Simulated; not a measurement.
CH$_{4}$AlN

```yaml
atoms:
  - { symbol: C, position_ang: [-0.3105, 0.2357, -0.6552] }
  - { symbol: N, position_ang: [-0.4722, 0.3896, 0.8421] }
  - { symbol: Al, position_ang: [1.1272, -0.5883, 0.0057] }
  - { symbol: H, position_ang: [-1.2963, -0.0739, 1.2609] }
  - { symbol: H, position_ang: [-1.0586, 0.6540, -1.3429] }
  - { symbol: H, position_ang: [-0.4502, 1.3566, 1.2077] }
  - { symbol: H, position_ang: [2.3788, -1.3219, 0.6354] }
```

Computed with RKS PBE-D4/def2-SVP.

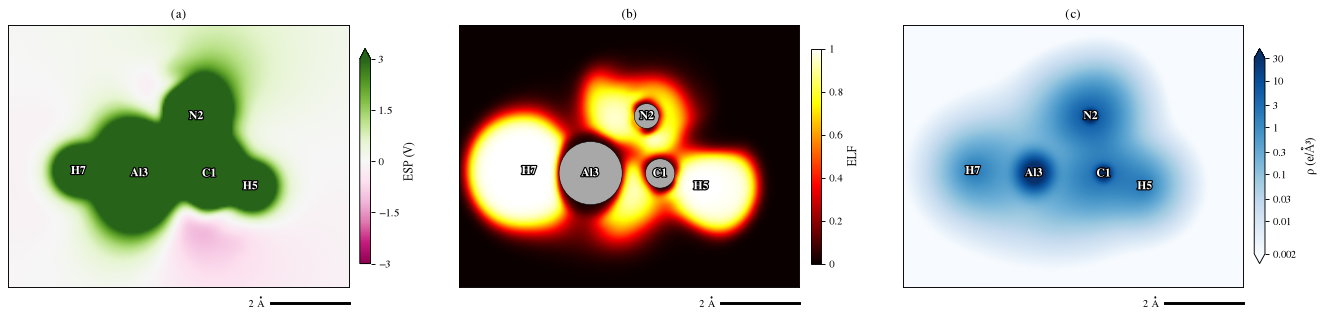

Figure 1. (a) molecular electrostatic potential; (b) electron localisation function; (c) electron density on the plane of atoms Al3, C1 and H5. Grey discs cover the atomic cores in the ELF map.

What does the map show?

The section cuts through C, N, Al and H sites.
C–N (1.51 Å): ρ at the midpoint is about 1.6 e/Å³; the ELF peaks at about 0.95 between the atoms, as expected for a covalent bond.
C–Al (1.78 Å): ρ at the midpoint is about 0.76 e/Å³; the ELF peaks at about 0.80 in the valence shell of C, 0.7 Å from its nucleus, and is about 0.55 at the midpoint.
Al–N (2.05 Å): ρ is about 0.46 e/Å³ halfway; the ELF peaks at about 0.85 in the valence shell of N, 0.6 Å from its nucleus, and is about 0.35 at the midpoint.
C–H (1.10 Å): ρ is about 1.9 e/Å³ halfway; the ELF climbs to about 1 towards the hydrogen, as it does in any bond to H (a covalent bond by its length).
Al–H (1.58 Å): ρ at the midpoint is about 0.53 e/Å³; the ELF climbs to about 1 towards the hydrogen.
In this plane, outside the dense part of the molecule, the potential is most negative (−1.2 V) near C1.

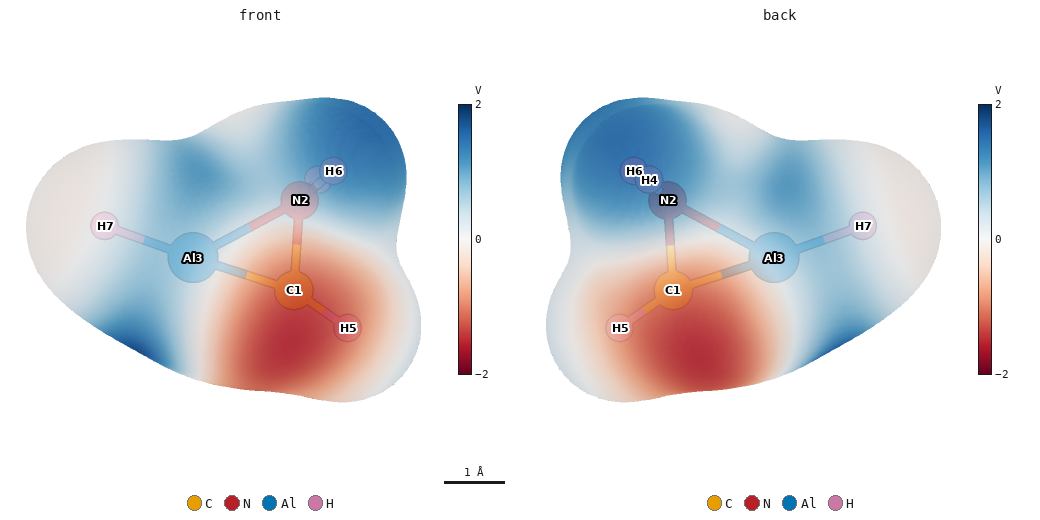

Figure 2. The electrostatic potential painted on the density surface at 0.002 e/bohr³, seen from the front and from behind; the colour scale runs from red (negative) to blue (positive).

Where is the surface potential most negative and most positive?

The most negative region (about −1.5 V) lies over the π face of C1, the most positive (about +1.7 V) over Al3.

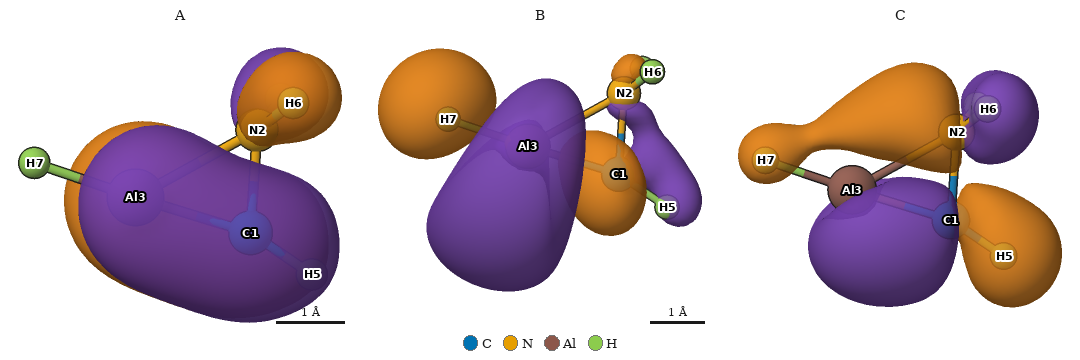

Figure 3. Three frontier orbitals at ±0.08 Å⁻³ᐟ² (orange and purple are the two phases), in no order.

Order the three orbitals by energy and name them.

C is the HOMO−1 (−6.01 eV). By Hirshfeld shares it lies mainly on C1 (about 35 %), N2 (about 25 %), Al3 (about 25 %) and H5 (about 10 %). A is the HOMO (−3.84 eV). Its weight (Hirshfeld) is mainly on C1 (about 50 %), Al3 (about 30 %) and N2 (about 5 %). B is the LUMO (−0.97 eV). Its weight (Hirshfeld) is mainly on Al3 (about 65 %), C1 (about 15 %) and H7 (about 15 %).

What is the HOMO–LUMO gap?

2.87 eV between the orbital energies.

Cost: the PBE-D4/def2-SVP relaxation behind this (7 atoms in its input) took 9.5 s of wall time on one thread of Intel Xeon 6975P-C (Granite Rapids), with a peak memory of 0.14 GiB. Launch command: `dft run input.yaml --threads 1 --pin off --max-ram 2048MiB --backend cpu --events-out ev --progress --plain --runs-dir out`. The host was shared, and the program was a development build.
